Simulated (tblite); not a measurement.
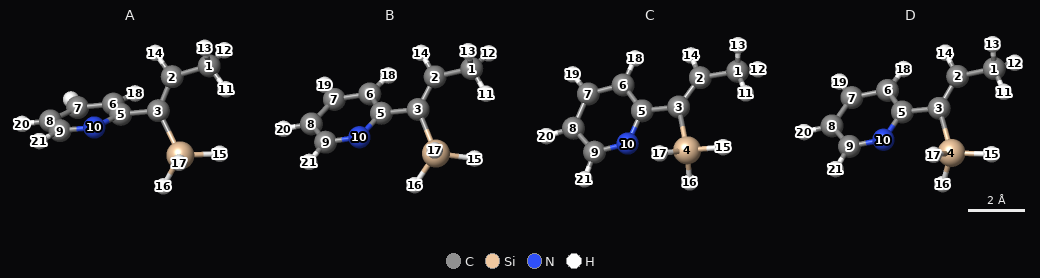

4 geometries from one relaxation of C$_{8}$H$_{11}$NSi, in shuffled order. The picture is a ball-and-stick view, seen at a tilt.

These are results of GFN2-xTB geometry optimisation, gas phase in tblite 0.8.0, not measurements. 

Order the frames from highest to lowest energy.

Answer. A, B, D, C. They are steps 0, 81, 117, 160, at +5.38 kcal/mol, +1.22 kcal/mol, +0.46 kcal/mol relative to the last. The energy falls by 5.38 kcal/mol in 160 geometry steps. The largest move after the best rigid fit is that of H21, 1.94 Å. By element the largest moves are H 1.94 Å, C 1.11 Å, N 0.99 Å, Si 0.77 Å. Among the contacts that change: Si4–N10 3.280 → 2.547 Å, C3–Si4 1.847 → 1.898 Å, Si4–H17 1.495 → 1.460 Å, C3–C5 1.484 → 1.455 Å. Among the angles between lasting bonds that change: C3–C5–C6 121.1° → 127.9°, Si4–C3–C5 113.6° → 106.8°, C3–C5–N10 116.4° → 111.0°. Groups turn about C3–C5 by about 70°, C3–Si4 by about 45°. Cost: 9.6 s on 1 thread of Intel(R) Xeon(R) Processor @ 2.50GHz, on a shared host.
